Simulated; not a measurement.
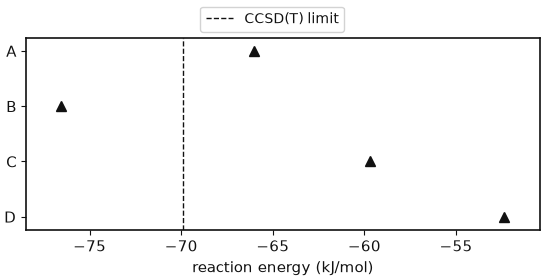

Electronic reaction energy of C₃H₁₀AlN (CC[N](C)[AlH2]) + AlH₃O ([OH][AlH2]) → Al₂H₄O ([AlH2][O][AlH2]) + C₃H₉N (CCNC) (SMILES in brackets) at several levels (functionals in def2-TZVPP unless a basis is named), isolated molecules at PBE0-D4 triple-zeta geometries, minima by their frequencies, no zero-point or thermal terms. The line is frozen-core CCSD(T) at the basis limit (MP2 extrapolated from triple and quadruple zeta, plus CCSD(T) less MP2 in a smaller set). No dispersion term is added to BLYP.

> The letters stand for BLYP, LDA (SPW92), PBE-D4 and PBE0-D4. Which is which?

A: PBE0-D4 (−66.0 kJ/mol); B: BLYP (−76.5 kJ/mol); C: PBE-D4 (−59.7 kJ/mol); D: LDA (SPW92) (−52.4 kJ/mol).

Known limits of this run: one conformer of each flexible molecule.
